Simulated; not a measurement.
## TaH$_{2}$Cl$_{4}$F: molecular dynamics (part 1 of 3)

TaH$_{2}$Cl$_{4}$F, computed with RKS PBE-D4/def2-SVP.

It belongs to a series of runs on one base structure; here: dynamics from the highest image of the converged band. Figures and captions count atoms from 1; the log counts them from 0 in places.

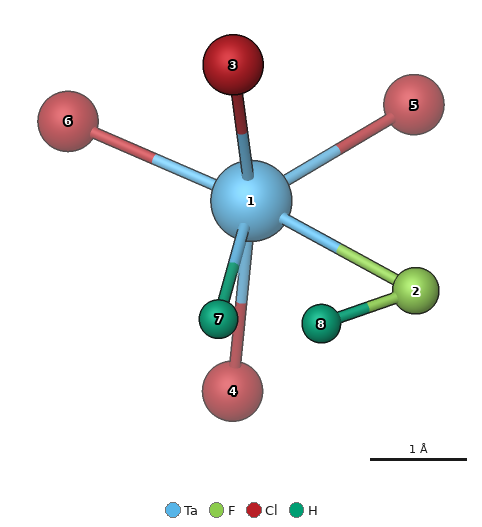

*The structure as given in the input (ball-and-stick view, seen at a tilt; atoms are numbered from 1 in the order of the input). Sticks mark near contacts.*

Bond lengths as drawn: Cl–Ta 2.29 to 2.33 Å, F–H 1.12 Å, F–Ta 2.23 Å and H–Ta 1.90 Å.

Input
```yaml
crystal:
  periodic: [false, false, false]
  atoms:
    - { symbol: Ta, position_ang: [-0.178646, -0.312292, 0.16692] }
    - { symbol: F, position_ang: [1.925588, 0.420351, 0.329516] }
    - { symbol: Cl, position_ang: [-0.198294, -0.392734, 2.495294] }
    - { symbol: Cl, position_ang: [0.357953, -1.001375, -1.992807] }
    - { symbol: Cl, position_ang: [-0.567716, 1.917987, -0.187333] }
    - { symbol: Cl, position_ang: [-2.247059, -1.299109, 0.045944] }
    - { symbol: H, position_ang: [1.208596, -1.561087, 0.500057] }
    - { symbol: H, position_ang: [1.849676, -0.690139, 0.47871] }
basis:
  gaussian: { orbitals: def2-SVP }
hamiltonian:
  xc: pbe
  dispersion: d4
md:
  timestep: 0.5
  n_steps: 200
  ensemble: nve
  temperature: 100.0
  initial_velocities: maxwell_boltzmann
  seed: 8274
```

Machine: 4 threads of Arm Neoverse V1, 24 GiB of memory available, shared host.

Command:
```bash
dft run input.yaml --threads 4 --pin off --max-ram 5120MiB --backend cpu --events-out ev --progress --plain --runs-dir out
```

Log
```
Engine: dft, aarch64-unknown-linux-gnu
Functional definition: PBE
  parameter kappa = 0.804
  parameter beta = 0.06672455060314922
  exchange = pbe_x(kappa = kappa, mu = beta*pi^2/3)
  correlation = pbe_c(beta = beta)
1348 factors; their error is unknown
mean field evaluation 1: about -54356.2641 eV, gradient 3.3e1 eV
mean field evaluation 2: about -54323.3856 eV, gradient 1.4e2 eV
mean field evaluation 4: about -54358.1853 eV, gradient 9.1e0 eV
mean field evaluation 8: about -54358.4008 eV, gradient 5.2e-2 eV
mean field evaluation 16: about -54358.3186 eV, gradient 1.4e-4 eV
mean field -54358.31863403 eV, -1997.6313644090 hartree, gradient 6.1e-5 eV, S^2 0.000000; 0 other end points of the search recorded, 0 dependent functions left out
the calculation of the forces begins
reference -54358.31869900 eV, -1997.6313667963 hartree; 46, 46 occupied and 82, 82 virtual orbitals, 1348 factors
md step     0: t =     0.00 fs  T =   100.0 K  F+E_penalty+E_count = -54358.61369965 eV  E_kin = 0.077556 eV  conserved = -54358.53614365 eV  (30 SCF iters)
these checks for a lower state are left out or cut short: starts, cluster_reference, orbital_swaps, neighbouring_geometries, increment
1348 factors; their error is unknown
mean field -54358.31830337 eV, -1997.6313522573 hartree, gradient 8.9e-6 eV, S^2 0.000000; 0 other end points of the search recorded, 0 dependent functions left out
the calculation of the forces begins
reference -54358.31836833 eV, -1997.6313546446 hartree; 46, 46 occupied and 82, 82 virtual orbitals, 1348 factors
md step     1: t =     0.50 fs  T =    99.6 K  F+E_penalty+E_count = -54358.61335816 eV  E_kin = 0.077216 eV  conserved = -54358.53614263 eV  (34 SCF iters)
[... from here on the SCF iterations and repeated set-up lines of each step are left out, up to the last step ...]
md step     2: t =     1.00 fs  T =    98.5 K  F+E_penalty+E_count = -54358.61255638 eV  E_kin = 0.076416 eV  conserved = -54358.53614048 eV  (34 SCF iters)
md step     3: t =     1.50 fs  T =    96.9 K  F+E_penalty+E_count = -54358.61132707 eV  E_kin = 0.075190 eV  conserved = -54358.53613729 eV  (34 SCF iters)
md step     4: t =     2.00 fs  T =    94.9 K  F+E_penalty+E_count = -54358.60971992 eV  E_kin = 0.073587 eV  conserved = -54358.53613319 eV  (33 SCF iters)
md step     5: t =     2.50 fs  T =    92.4 K  F+E_penalty+E_count = -54358.60779969 eV  E_kin = 0.071671 eV  conserved = -54358.53612867 eV  (33 SCF iters)
md step     6: t =     3.00 fs  T =    89.6 K  F+E_penalty+E_count = -54358.60564206 eV  E_kin = 0.069519 eV  conserved = -54358.53612349 eV  (33 SCF iters)
md step     7: t =     3.50 fs  T =    86.7 K  F+E_penalty+E_count = -54358.60333132 eV  E_kin = 0.067213 eV  conserved = -54358.53611821 eV  (33 SCF iters)
md step     8: t =     4.00 fs  T =    83.6 K  F+E_penalty+E_count = -54358.60095437 eV  E_kin = 0.064842 eV  conserved = -54358.53611281 eV  (33 SCF iters)
md step     9: t =     4.50 fs  T =    80.6 K  F+E_penalty+E_count = -54358.59859694 eV  E_kin = 0.062489 eV  conserved = -54358.53610802 eV  (33 SCF iters)
md step    10: t =     5.00 fs  T =    77.7 K  F+E_penalty+E_count = -54358.59633728 eV  E_kin = 0.060233 eV  conserved = -54358.53610402 eV  (33 SCF iters)
md step    11: t =     5.50 fs  T =    75.0 K  F+E_penalty+E_count = -54358.59424238 eV  E_kin = 0.058141 eV  conserved = -54358.53610140 eV  (33 SCF iters)
md step    12: t =     6.00 fs  T =    72.5 K  F+E_penalty+E_count = -54358.59236243 eV  E_kin = 0.056263 eV  conserved = -54358.53609929 eV  (33 SCF iters)
md step    13: t =     6.50 fs  T =    70.4 K  F+E_penalty+E_count = -54358.59073151 eV  E_kin = 0.054633 eV  conserved = -54358.53609835 eV  (33 SCF iters)
md step    14: t =     7.00 fs  T =    68.7 K  F+E_penalty+E_count = -54358.58936490 eV  E_kin = 0.053266 eV  conserved = -54358.53609887 eV  (33 SCF iters)
md step    15: t =     7.50 fs  T =    67.3 K  F+E_penalty+E_count = -54358.58825924 eV  E_kin = 0.052159 eV  conserved = -54358.53609983 eV  (33 SCF iters)
md step    16: t =     8.00 fs  T =    66.1 K  F+E_penalty+E_count = -54358.58739764 eV  E_kin = 0.051296 eV  conserved = -54358.53610166 eV  (33 SCF iters)
md step    17: t =     8.50 fs  T =    65.3 K  F+E_penalty+E_count = -54358.58675098 eV  E_kin = 0.050647 eV  conserved = -54358.53610395 eV  (33 SCF iters)
md step    18: t =     9.00 fs  T =    64.7 K  F+E_penalty+E_count = -54358.58628281 eV  E_kin = 0.050176 eV  conserved = -54358.53610646 eV  (31 SCF iters)
md step    19: t =     9.50 fs  T =    64.3 K  F+E_penalty+E_count = -54358.58595310 eV  E_kin = 0.049844 eV  conserved = -54358.53610897 eV  (34 SCF iters)
md step    20: t =    10.00 fs  T =    64.0 K  F+E_penalty+E_count = -54358.58572160 eV  E_kin = 0.049610 eV  conserved = -54358.53611134 eV  (34 SCF iters)
md step    21: t =    10.50 fs  T =    63.7 K  F+E_penalty+E_count = -54358.58555027 eV  E_kin = 0.049437 eV  conserved = -54358.53611350 eV  (34 SCF iters)
md step    22: t =    11.00 fs  T =    63.6 K  F+E_penalty+E_count = -54358.58540461 eV  E_kin = 0.049289 eV  conserved = -54358.53611540 eV  (34 SCF iters)
md step    23: t =    11.50 fs  T =    63.4 K  F+E_penalty+E_count = -54358.58525422 eV  E_kin = 0.049137 eV  conserved = -54358.53611707 eV  (34 SCF iters)
md step    24: t =    12.00 fs  T =    63.1 K  F+E_penalty+E_count = -54358.58507242 eV  E_kin = 0.048954 eV  conserved = -54358.53611854 eV  (34 SCF iters)
md step    25: t =    12.50 fs  T =    62.8 K  F+E_penalty+E_count = -54358.58483563 eV  E_kin = 0.048716 eV  conserved = -54358.53611992 eV  (34 SCF iters)
md step    26: t =    13.00 fs  T =    62.4 K  F+E_penalty+E_count = -54358.58452239 eV  E_kin = 0.048401 eV  conserved = -54358.53612120 eV  (34 SCF iters)
md step    27: t =    13.50 fs  T =    61.9 K  F+E_penalty+E_count = -54358.58411279 eV  E_kin = 0.047991 eV  conserved = -54358.53612228 eV  (34 SCF iters)
md step    28: t =    14.00 fs  T =    61.2 K  F+E_penalty+E_count = -54358.58358874 eV  E_kin = 0.047465 eV  conserved = -54358.53612343 eV  (34 SCF iters)
md step    29: t =    14.50 fs  T =    60.4 K  F+E_penalty+E_count = -54358.58293357 eV  E_kin = 0.046809 eV  conserved = -54358.53612441 eV  (34 SCF iters)
md step    30: t =    15.00 fs  T =    59.3 K  F+E_penalty+E_count = -54358.58213348 eV  E_kin = 0.046009 eV  conserved = -54358.53612496 eV  (35 SCF iters)
md step    31: t =    15.50 fs  T =    58.1 K  F+E_penalty+E_count = -54358.58117964 eV  E_kin = 0.045054 eV  conserved = -54358.53612529 eV  (34 SCF iters)
md step    32: t =    16.00 fs  T =    56.7 K  F+E_penalty+E_count = -54358.58006919 eV  E_kin = 0.043944 eV  conserved = -54358.53612509 eV  (34 SCF iters)
md step    33: t =    16.50 fs  T =    55.0 K  F+E_penalty+E_count = -54358.57880788 eV  E_kin = 0.042684 eV  conserved = -54358.53612424 eV  (34 SCF iters)
md step    34: t =    17.00 fs  T =    53.2 K  F+E_penalty+E_count = -54358.57741175 eV  E_kin = 0.041289 eV  conserved = -54358.53612266 eV  (34 SCF iters)
md step    35: t =    17.50 fs  T =    51.3 K  F+E_penalty+E_count = -54358.57590805 eV  E_kin = 0.039788 eV  conserved = -54358.53612003 eV  (34 SCF iters)
md step    36: t =    18.00 fs  T =    49.3 K  F+E_penalty+E_count = -54358.57433683 eV  E_kin = 0.038220 eV  conserved = -54358.53611696 eV  (34 SCF iters)
md step    37: t =    18.50 fs  T =    47.2 K  F+E_penalty+E_count = -54358.57274835 eV  E_kin = 0.036635 eV  conserved = -54358.53611331 eV  (31 SCF iters)
md step    38: t =    19.00 fs  T =    45.2 K  F+E_penalty+E_count = -54358.57120219 eV  E_kin = 0.035093 eV  conserved = -54358.53610929 eV  (34 SCF iters)
md step    39: t =    19.50 fs  T =    43.4 K  F+E_penalty+E_count = -54358.56976350 eV  E_kin = 0.033658 eV  conserved = -54358.53610516 eV  (34 SCF iters)
md step    40: t =    20.00 fs  T =    41.8 K  F+E_penalty+E_count = -54358.56849808 eV  E_kin = 0.032397 eV  conserved = -54358.53610066 eV  (34 SCF iters)
md step    41: t =    20.50 fs  T =    40.5 K  F+E_penalty+E_count = -54358.56746958 eV  E_kin = 0.031372 eV  conserved = -54358.53609735 eV  (34 SCF iters)
md step    42: t =    21.00 fs  T =    39.5 K  F+E_penalty+E_count = -54358.56673053 eV  E_kin = 0.030636 eV  conserved = -54358.53609493 eV  (35 SCF iters)
md step    43: t =    21.50 fs  T =    39.0 K  F+E_penalty+E_count = -54358.56631981 eV  E_kin = 0.030226 eV  conserved = -54358.53609365 eV  (35 SCF iters)
md step    44: t =    22.00 fs  T =    38.9 K  F+E_penalty+E_count = -54358.56625801 eV  E_kin = 0.030164 eV  conserved = -54358.53609369 eV  (35 SCF iters)
md step    45: t =    22.50 fs  T =    39.3 K  F+E_penalty+E_count = -54358.56654497 eV  E_kin = 0.030450 eV  conserved = -54358.53609507 eV  (35 SCF iters)
md step    46: t =    23.00 fs  T =    40.1 K  F+E_penalty+E_count = -54358.56715900 eV  E_kin = 0.031061 eV  conserved = -54358.53609773 eV  (35 SCF iters)
md step    47: t =    23.50 fs  T =    41.2 K  F+E_penalty+E_count = -54358.56805798 eV  E_kin = 0.031957 eV  conserved = -54358.53610133 eV  (35 SCF iters)
md step    48: t =    24.00 fs  T =    42.6 K  F+E_penalty+E_count = -54358.56918289 eV  E_kin = 0.033077 eV  conserved = -54358.53610587 eV  (35 SCF iters)
md step    49: t =    24.50 fs  T =    44.3 K  F+E_penalty+E_count = -54358.57046132 eV  E_kin = 0.034350 eV  conserved = -54358.53611087 eV  (35 SCF iters)
md step    50: t =    25.00 fs  T =    46.0 K  F+E_penalty+E_count = -54358.57181356 eV  E_kin = 0.035697 eV  conserved = -54358.53611611 eV  (34 SCF iters)
md step    51: t =    25.50 fs  T =    47.8 K  F+E_penalty+E_count = -54358.57315750 eV  E_kin = 0.037037 eV  conserved = -54358.53612090 eV  (34 SCF iters)
md step    52: t =    26.00 fs  T =    49.4 K  F+E_penalty+E_count = -54358.57441516 eV  E_kin = 0.038290 eV  conserved = -54358.53612518 eV  (34 SCF iters)
md step    53: t =    26.50 fs  T =    50.8 K  F+E_penalty+E_count = -54358.57551673 eV  E_kin = 0.039388 eV  conserved = -54358.53612866 eV  (34 SCF iters)
md step    54: t =    27.00 fs  T =    51.9 K  F+E_penalty+E_count = -54358.57640475 eV  E_kin = 0.040274 eV  conserved = -54358.53613118 eV  (34 SCF iters)
md step    55: t =    27.50 fs  T =    52.7 K  F+E_penalty+E_count = -54358.57703711 eV  E_kin = 0.040904 eV  conserved = -54358.53613295 eV  (31 SCF iters)
md step    56: t =    28.00 fs  T =    53.2 K  F+E_penalty+E_count = -54358.57738745 eV  E_kin = 0.041254 eV  conserved = -54358.53613326 eV  (34 SCF iters)
md step    57: t =    28.50 fs  T =    53.3 K  F+E_penalty+E_count = -54358.57744782 eV  E_kin = 0.041315 eV  conserved = -54358.53613259 eV  (34 SCF iters)
md step    58: t =    29.00 fs  T =    53.0 K  F+E_penalty+E_count = -54358.57722666 eV  E_kin = 0.041096 eV  conserved = -54358.53613094 eV  (34 SCF iters)
md step    59: t =    29.50 fs  T =    52.4 K  F+E_penalty+E_count = -54358.57674835 eV  E_kin = 0.040620 eV  conserved = -54358.53612841 eV  (34 SCF iters)
md step    60: t =    30.00 fs  T =    51.5 K  F+E_penalty+E_count = -54358.57605160 eV  E_kin = 0.039926 eV  conserved = -54358.53612521 eV  (34 SCF iters)
md step    61: t =    30.50 fs  T =    50.4 K  F+E_penalty+E_count = -54358.57518696 eV  E_kin = 0.039066 eV  conserved = -54358.53612138 eV  (34 SCF iters)
md step    62: t =    31.00 fs  T =    49.1 K  F+E_penalty+E_count = -54358.57421500 eV  E_kin = 0.038098 eV  conserved = -54358.53611746 eV  (34 SCF iters)
md step    63: t =    31.50 fs  T =    47.8 K  F+E_penalty+E_count = -54358.57320166 eV  E_kin = 0.037089 eV  conserved = -54358.53611287 eV  (34 SCF iters)
md step    64: t =    32.00 fs  T =    46.6 K  F+E_penalty+E_count = -54358.57221762 eV  E_kin = 0.036109 eV  conserved = -54358.53610848 eV  (34 SCF iters)
md step    65: t =    32.50 fs  T =    45.4 K  F+E_penalty+E_count = -54358.57133244 eV  E_kin = 0.035228 eV  conserved = -54358.53610434 eV  (34 SCF iters)
md step    66: t =    33.00 fs  T =    44.5 K  F+E_penalty+E_count = -54358.57061200 eV  E_kin = 0.034511 eV  conserved = -54358.53610073 eV  (35 SCF iters)
md step    67: t =    33.50 fs  T =    43.9 K  F+E_penalty+E_count = -54358.57011450 eV  E_kin = 0.034017 eV  conserved = -54358.53609775 eV  (34 SCF iters)
md step    68: t =    34.00 fs  T =    43.6 K  F+E_penalty+E_count = -54358.56988737 eV  E_kin = 0.033792 eV  conserved = -54358.53609566 eV  (35 SCF iters)
md step    69: t =    34.50 fs  T =    43.7 K  F+E_penalty+E_count = -54358.56996406 eV  E_kin = 0.033869 eV  conserved = -54358.53609457 eV  (34 SCF iters)
md step    70: t =    35.00 fs  T =    44.2 K  F+E_penalty+E_count = -54358.57036164 eV  E_kin = 0.034267 eV  conserved = -54358.53609426 eV  (34 SCF iters)
md step    71: t =    35.50 fs  T =    45.1 K  F+E_penalty+E_count = -54358.57108068 eV  E_kin = 0.034985 eV  conserved = -54358.53609554 eV  (34 SCF iters)
md step    72: t =    36.00 fs  T =    46.4 K  F+E_penalty+E_count = -54358.57210215 eV  E_kin = 0.036005 eV  conserved = -54358.53609753 eV  (34 SCF iters)
md step    73: t =    36.50 fs  T =    48.1 K  F+E_penalty+E_count = -54358.57339121 eV  E_kin = 0.037290 eV  conserved = -54358.53610073 eV  (34 SCF iters)
md step    74: t =    37.00 fs  T =    50.0 K  F+E_penalty+E_count = -54358.57489628 eV  E_kin = 0.038792 eV  conserved = -54358.53610441 eV  (31 SCF iters)
md step    75: t =    37.50 fs  T =    52.1 K  F+E_penalty+E_count = -54358.57655419 eV  E_kin = 0.040445 eV  conserved = -54358.53610901 eV  (34 SCF iters)
md step    76: t =    38.00 fs  T =    54.4 K  F+E_penalty+E_count = -54358.57829122 eV  E_kin = 0.042178 eV  conserved = -54358.53611364 eV  (34 SCF iters)
md step    77: t =    38.50 fs  T =    56.6 K  F+E_penalty+E_count = -54358.58002981 eV  E_kin = 0.043911 eV  conserved = -54358.53611859 eV  (34 SCF iters)
md step    78: t =    39.00 fs  T =    58.8 K  F+E_penalty+E_count = -54358.58169100 eV  E_kin = 0.045568 eV  conserved = -54358.53612334 eV  (34 SCF iters)
md step    79: t =    39.50 fs  T =    60.7 K  F+E_penalty+E_count = -54358.58320001 eV  E_kin = 0.047072 eV  conserved = -54358.53612759 eV  (34 SCF iters)
md step    80: t =    40.00 fs  T =    62.4 K  F+E_penalty+E_count = -54358.58449028 eV  E_kin = 0.048359 eV  conserved = -54358.53613110 eV  (34 SCF iters)
md step    81: t =    40.50 fs  T =    63.7 K  F+E_penalty+E_count = -54358.58550716 eV  E_kin = 0.049373 eV  conserved = -54358.53613370 eV  (35 SCF iters)
md step    82: t =    41.00 fs  T =    64.6 K  F+E_penalty+E_count = -54358.58621082 eV  E_kin = 0.050076 eV  conserved = -54358.53613525 eV  (35 SCF iters)
md step    83: t =    41.50 fs  T =    65.0 K  F+E_penalty+E_count = -54358.58657822 eV  E_kin = 0.050443 eV  conserved = -54358.53613571 eV  (35 SCF iters)
md step    84: t =    42.00 fs  T =    65.1 K  F+E_penalty+E_count = -54358.58660363 eV  E_kin = 0.050469 eV  conserved = -54358.53613478 eV  (35 SCF iters)
md step    85: t =    42.50 fs  T =    64.7 K  F+E_penalty+E_count = -54358.58629979 eV  E_kin = 0.050167 eV  conserved = -54358.53613328 eV  (34 SCF iters)
md step    86: t =    43.00 fs  T =    63.9 K  F+E_penalty+E_count = -54358.58569427 eV  E_kin = 0.049564 eV  conserved = -54358.53613074 eV  (34 SCF iters)
md step    87: t =    43.50 fs  T =    62.8 K  F+E_penalty+E_count = -54358.58482924 eV  E_kin = 0.048702 eV  conserved = -54358.53612751 eV  (34 SCF iters)
md step    88: t =    44.00 fs  T =    61.4 K  F+E_penalty+E_count = -54358.58375743 eV  E_kin = 0.047634 eV  conserved = -54358.53612366 eV  (34 SCF iters)
md step    89: t =    44.50 fs  T =    59.9 K  F+E_penalty+E_count = -54358.58253930 eV  E_kin = 0.046419 eV  conserved = -54358.53611989 eV  (34 SCF iters)
md step    90: t =    45.00 fs  T =    58.2 K  F+E_penalty+E_count = -54358.58123762 eV  E_kin = 0.045122 eV  conserved = -54358.53611598 eV  (34 SCF iters)
md step    91: t =    45.50 fs  T =    56.5 K  F+E_penalty+E_count = -54358.57991497 eV  E_kin = 0.043803 eV  conserved = -54358.53611233 eV  (34 SCF iters)
md step    92: t =    46.00 fs  T =    54.8 K  F+E_penalty+E_count = -54358.57862914 eV  E_kin = 0.042520 eV  conserved = -54358.53610916 eV  (34 SCF iters)
md step    93: t =    46.50 fs  T =    53.3 K  F+E_penalty+E_count = -54358.57743066 eV  E_kin = 0.041323 eV  conserved = -54358.53610724 eV  (31 SCF iters)
md step    94: t =    47.00 fs  T =    51.9 K  F+E_penalty+E_count = -54358.57635792 eV  E_kin = 0.040253 eV  conserved = -54358.53610542 eV  (34 SCF iters)
md step    95: t =    47.50 fs  T =    50.7 K  F+E_penalty+E_count = -54358.57543956 eV  E_kin = 0.039335 eV  conserved = -54358.53610454 eV  (34 SCF iters)
md step    96: t =    48.00 fs  T =    49.8 K  F+E_penalty+E_count = -54358.57469078 eV  E_kin = 0.038587 eV  conserved = -54358.53610420 eV  (34 SCF iters)
md step    97: t =    48.50 fs  T =    49.0 K  F+E_penalty+E_count = -54358.57411572 eV  E_kin = 0.038011 eV  conserved = -54358.53610465 eV  (34 SCF iters)
md step    98: t =    49.00 fs  T =    48.5 K  F+E_penalty+E_count = -54358.57370773 eV  E_kin = 0.037602 eV  conserved = -54358.53610545 eV  (34 SCF iters)
md step    99: t =    49.50 fs  T =    48.2 K  F+E_penalty+E_count = -54358.57345231 eV  E_kin = 0.037346 eV  conserved = -54358.53610641 eV  (34 SCF iters)
md step   100: t =    50.00 fs  T =    48.0 K  F+E_penalty+E_count = -54358.57332976 eV  E_kin = 0.037222 eV  conserved = -54358.53610775 eV  (34 SCF iters)
md step   101: t =    50.50 fs  T =    48.0 K  F+E_penalty+E_count = -54358.57331666 eV  E_kin = 0.037208 eV  conserved = -54358.53610910 eV  (34 SCF iters)
md step   102: t =    51.00 fs  T =    48.1 K  F+E_penalty+E_count = -54358.57338924 eV  E_kin = 0.037279 eV  conserved = -54358.53611067 eV  (34 SCF iters)
md step   103: t =    51.50 fs  T =    48.2 K  F+E_penalty+E_count = -54358.57352358 eV  E_kin = 0.037412 eV  conserved = -54358.53611182 eV  (34 SCF iters)
md step   104: t =    52.00 fs  T =    48.5 K  F+E_penalty+E_count = -54358.57369840 eV  E_kin = 0.037585 eV  conserved = -54358.53611293 eV  (34 SCF iters)
md step   105: t =    52.50 fs  T =    48.7 K  F+E_penalty+E_count = -54358.57389364 eV  E_kin = 0.037780 eV  conserved = -54358.53611387 eV  (34 SCF iters)
md step   106: t =    53.00 fs  T =    49.0 K  F+E_penalty+E_count = -54358.57409079 eV  E_kin = 0.037976 eV  conserved = -54358.53611479 eV  (34 SCF iters)
md step   107: t =    53.50 fs  T =    49.2 K  F+E_penalty+E_count = -54358.57427163 eV  E_kin = 0.038156 eV  conserved = -54358.53611577 eV  (34 SCF iters)
md step   108: t =    54.00 fs  T =    49.4 K  F+E_penalty+E_count = -54358.57441767 eV  E_kin = 0.038301 eV  conserved = -54358.53611715 eV  (34 SCF iters)
md step   109: t =    54.50 fs  T =    49.5 K  F+E_penalty+E_count = -54358.57450853 eV  E_kin = 0.038390 eV  conserved = -54358.53611834 eV  (35 SCF iters)
```

The PBE-D4/def2-SVP dynamics run behind this (8 atoms in its input) took 6.4 min of wall time on 4 threads of Arm Neoverse V1. The machine was shared, so the time is rough. The program was a development build.
